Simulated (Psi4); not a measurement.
# SiNH3F (charge −1): excited-state calculation (part 1 of 2)

The run: excited-state calculation of SiNH3F, charge −1. Method and program: EOM-CCSD/6-31G**, RHF, DKH3 (Psi4 1.11).

The geometry comes from this level: GFN2-xTB.

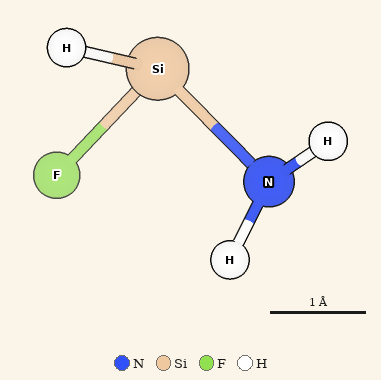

**Figure 1.** The input geometry (ball-and-stick view, seen at a tilt). Bond lengths as drawn: F–Si 1.72 Å, H–N 1.01 to 1.02 Å, H–Si 1.56 Å and N–Si 1.79 Å.

The input (fh3nsi.dat):
```
memory 1600 MB

molecule {
  -1 1
  N     -0.706270     0.064100    -0.656360
  Si    -0.018400    -0.572650     0.864030
  F      1.343770    -1.362790     0.175370
  H     -1.421390     0.759670    -0.473570
  H     -0.032070     0.487510    -1.296370
  H      0.834370     0.624160     1.386900
  units angstrom
  symmetry c1
}

set scf_type pk
set freeze_core true
set roots_per_irrep [1]
set relativistic dkh
set dkh_order 3

E, wfn = energy('eom-ccsd/6-31G**', return_wfn=True)
```

Command:
```bash
psi4 -n 1 fh3nsi.dat fh3nsi.out
```

Log:
```
Psi4 1.11 release

Relativistic analytic gradients are not implemented yet, re-routing to finite differences.

   => Loading Basis Set <=

    Name: 6-31G**
    Role: ORBITAL
    Keyword: BASIS

         ---------------------------------------------------------
                                   SCF
                              RHF Reference
                        1 Threads,   1525 MiB Core
         ---------------------------------------------------------

  ==> Geometry <==

    Molecular point group: c1
    Full point group: C1

    Geometry (in Angstrom), charge = -1, multiplicity = 1:

       Center              X                  Y                   Z               Mass
    ------------   -----------------  -----------------  -----------------  -----------------
         N           -0.932838712757     0.675460810358    -0.936469883945    14.003074004430
         SI          -0.244968712757     0.038710810358     0.583920116055    27.976926534650
         F            1.117201287243    -0.751429189642    -0.104739883945    18.998403162730
         H           -1.647958712757     1.371030810358    -0.753679883945     1.007825032230
         H           -0.258638712757     1.098870810358    -1.576479883945     1.007825032230
         H            0.607801287243     1.235520810358     1.106790116055     1.007825032230

  Running in c1 symmetry.

  Rotational constants: A =      0.65943  B =      0.25543  C =      0.19547 [cm^-1]
  Rotational constants: A =  19769.29810  B =   7657.71799  C =   5859.96680 [MHz]
  Nuclear repulsion =  105.937450292562033

  Charge       = -1
  Multiplicity = 1
  Electrons    = 34
  Nalpha       = 17
  Nbeta        = 17

  ==> Algorithm <==

  SCF Algorithm Type is PK.
  DIIS enabled.
  MOM disabled.
  Fractional occupation disabled.
  Guess Type is SAD.
  Energy threshold   = 1.00e-08
  Density threshold  = 1.00e-08
  Integral threshold = 1.00e-12

  ==> Primary Basis <==

  Basis Set: 6-31G**
    Blend: 6-31G**
    Number of shells: 29
    Number of basis functions: 64
    Number of Cartesian functions: 64
    Spherical Harmonics?: false
    Max angular momentum: 2

   => Loading Basis Set <=

    Name: (6-31G** AUX)
    Role: DECON
    Keyword: BASIS_RELATIVISTIC

  ==> Integral Setup <==

  Using in-core PK algorithm.
   Calculation information:
      Number of atoms:                   6
      Number of AO shells:              29
      Number of primitives:             72
      Number of atomic orbitals:        64
      Number of basis functions:        64

      Integral cutoff                 1.00e-12
      Number of threads:                 1

  Performing in-core PK
  Using 4328480 doubles for integral storage.
  We computed 90408 shell quartets total.
  Whereas there are 94830 unique shell quartets.

  ==> DiskJK: Disk-Based J/K Matrices <==

    J tasked:                  Yes
    K tasked:                  Yes
    wK tasked:                  No
    Memory [MiB]:             1144
    Schwarz Cutoff:          1E-12

    Computing 3-order Douglas-Kroll-Hess integrals.
    Adding Douglas-Kroll-Hess corrections to the potential integrals.
  Minimum eigenvalue in the overlap matrix is 7.1471523711E-03.
  Reciprocal condition number of the overlap matrix is 1.2211006777E-03.
    Using symmetric orthogonalization.

  ==> Pre-Iterations <==

  SCF Guess: Superposition of Atomic Densities via on-the-fly atomic UHF (no occupation information).

   -------------------------
    Irrep   Nso     Nmo
   -------------------------
     A         64      64
   -------------------------
    Total      64      64
   -------------------------

  ==> Iterations <==

                        Total Energy        Delta E     RMS |[F,P]|

   @RHF iter SAD:  -444.16541734443314   -4.44165e+02   0.00000e+00
   @RHF iter   1:  -445.09010045813409   -9.24683e-01   8.28882e-03 ADIIS/DIIS
   @RHF iter   2:  -445.18944303297963   -9.93426e-02   4.77149e-03 ADIIS/DIIS
   @RHF iter   3:  -445.22329329066810   -3.38503e-02   4.87788e-04 ADIIS/DIIS
   @RHF iter   4:  -445.22416196171116   -8.68671e-04   1.25456e-04 ADIIS/DIIS
   @RHF iter   5:  -445.22422262457809   -6.06629e-05   2.83306e-05 DIIS
   @RHF iter   6:  -445.22422728245812   -4.65788e-06   1.03702e-05 DIIS
   @RHF iter   7:  -445.22422773665789   -4.54200e-07   3.89425e-06 DIIS
   @RHF iter   8:  -445.22422784146983   -1.04812e-07   1.01144e-06 DIIS
   @RHF iter   9:  -445.22422785128117   -9.81134e-09   2.37392e-07 DIIS
   @RHF iter  10:  -445.22422785183778   -5.56611e-10   5.54884e-08 DIIS
   @RHF iter  11:  -445.22422785186490   -2.71143e-11   1.17870e-08 DIIS
   @RHF iter  12:  -445.22422785186637   -1.47793e-12   2.18158e-09 DIIS
  Energy and wave function converged.

  ==> Post-Iterations <==

    Orbital Energies [Eh]
    ---------------------

    Doubly Occupied:

       1A    -68.722908     2A    -26.034189     3A    -15.338513
       4A     -5.918893     5A     -4.000363     6A     -3.999661
       7A     -3.997977     8A     -1.289847     9A     -0.916451
      10A     -0.480706    11A     -0.434101    12A     -0.385574
      13A     -0.381166    14A     -0.345617    15A     -0.277559
      16A     -0.192351    17A     -0.050643

    Virtual:

      18A      0.348290    19A      0.378126    20A      0.438383
      21A      0.478293    22A      0.528898    23A      0.585401
      24A      0.631125    25A      0.743295    26A      0.762439
      27A      1.000227    28A      1.032826    29A      1.076595
      30A      1.108886    31A      1.231645    32A      1.289696
      33A      1.332616    34A      1.371141    35A      1.381478
      36A      1.429601    37A      1.552944    38A      1.610130
      39A      1.806136    40A      1.854600    41A      1.863912
      42A      2.013295    43A      2.095871    44A      2.152514
      45A      2.396951    46A      2.405386    47A      2.487103
      48A      2.513388    49A      2.533600    50A      2.653365
      51A      2.690516    52A      2.717325    53A      2.809430
      54A      2.868717    55A      3.091121    56A      3.135490
      57A      3.195245    58A      3.300830    59A      3.451013
      60A      3.634322    61A      3.827867    62A      4.020959
      63A      4.506831    64A      4.719624

    Final Occupation by Irrep:
              A
    DOCC [    17 ]
    NA   [    17 ]
    NB   [    17 ]

  @RHF Final Energy:  -445.22422785186637

   => Energetics <=

    Nuclear Repulsion Energy =            105.9374502925620334
    One-Electron Energy =                -836.7903217806558587
    Two-Electron Energy =                 285.6286436362274230
    Total Energy =                       -445.2242278518663738

Computation Completed

Properties will be evaluated at   0.000000,   0.000000,   0.000000 [a0]

Properties computed using the SCF density matrix

 Multipole Moments:

 ------------------------------------------------------------------------------------
     Multipole            Electronic (a.u.)      Nuclear  (a.u.)        Total (a.u.)
 ------------------------------------------------------------------------------------

 L = 1.  Multiply by 2.5417464519 to convert [e a0] to [Debye]
 Dipole X            :          2.3510918           -2.2741295            0.0769622
 Dipole Y            :         -3.5158576            4.1814664            0.6656088
 Dipole Z            :          0.1693785           -1.0326147           -0.8632362
 Magnitude           :                                                    1.0927649

 ------------------------------------------------------------------------------------

	total time  =          1 seconds =       0.02 minutes
   => Loading Basis Set <=

    Name: (6-31G** AUX)
    Role: DECON
    Keyword: BASIS_RELATIVISTIC

 MINTS: Wrapper to libmints.

   Calculation information:
      Number of threads:                 1
      Number of atoms:                   6
      Number of AO shells:              29
      Number of SO shells:              29
      Number of primitives:             72
      Number of atomic orbitals:        64
      Number of basis functions:        64

      Number of irreps:                  1
      Integral cutoff                 1.00e-12
      Number of functions per irrep: [  64 ]

 OEINTS: Overlap, kinetic, potential, dipole, and quadrupole integrals
         stored in file 35.

      Computing two-electron integrals...done
      Computed 2063965 non-zero two-electron integrals.
        Stored in file 33.

	Wfn Parameters:
	--------------------
	Wavefunction         = CCSD
	Number of irreps     = 1
	Number of MOs        = 64
	Number of active MOs = 57
	AO-Basis             = NONE
	Semicanonical        = false
	Reference            = RHF
	Print Level          = 1

	IRREP	# MOs	# FZDC	# DOCC	# SOCC	# VIRT	# FZVR
	-----	-----	------	------	------	------	------
	 A	   64	    7	    10	    0	    47	    0
	Transforming integrals...
	IWL integrals will be deleted.
	(OO|OO)...
	Presorting SO-basis two-electron integrals.
	Sorting File: SO Ints (nn|nn) nbuckets = 1
	Constructing frozen core operators
	Starting first half-transformation.
	Sorting half-transformed integrals.
	First half integral transformation complete.
	Starting second half-transformation.
	Two-electron integral transformation complete.
	(OO|OV)...
	Starting second half-transformation.
	Two-electron integral transformation complete.
	(OO|VV)...
	Starting second half-transformation.
	Two-electron integral transformation complete.
	(OV|OO)...
	Starting first half-transformation.
	Sorting half-transformed integrals.
	First half integral transformation complete.
	Starting second half-transformation.
	Two-electron integral transformation complete.
	(OV|OV)...
	Starting second half-transformation.
	Two-electron integral transformation complete.
	(OV|VV)...
	Starting second half-transformation.
	Two-electron integral transformation complete.
	(VV|OO)...
	Starting first half-transformation.
	Sorting half-transformed integrals.
	First half integral transformation complete.
	Starting second half-transformation.
	Two-electron integral transformation complete.
	(VV|OV)...
	Starting second half-transformation.
	Two-electron integral transformation complete.
	(VV|VV)...
	Starting second half-transformation.
	Two-electron integral transformation complete.
	Frozen core energy     =   -476.34245316411540

	Size of irrep 0 of <ab|cd> integrals:      4.880 (MW) /     39.037 (MB)
	Total:                                     4.880 (MW) /     39.037 (MB)

	Size of irrep 0 of <ia|bc> integrals:      1.038 (MW) /      8.306 (MB)
	Total:                                     1.038 (MW) /      8.306 (MB)

	Size of irrep 0 of tijab amplitudes:       0.221 (MW) /      1.767 (MB)
	Total:                                     0.221 (MW) /      1.767 (MB)

	Nuclear Rep. energy          =    105.93745029256203
	SCF energy                   =   -445.22422785186637
	One-electron energy          =   -140.13042041730674
	Two-electron energy          =     65.31119543699198
	Reference energy             =   -445.22422785186814

	total time  =          1 seconds =       0.02 minutes
            **************************
            *                        *
            *        CCENERGY        *
            *                        *
            **************************

    Nuclear Rep. energy (wfn)     =  105.937450292562033
    SCF energy          (wfn)     = -445.224227851866374
    Reference energy    (file100) = -445.224227851868136
```

Time and hardware: the Psi4 run behind this (6 atoms in its input) needed 8.1 s on one thread of Intel Xeon 6975P-C (Granite Rapids). The host was shared with other jobs.
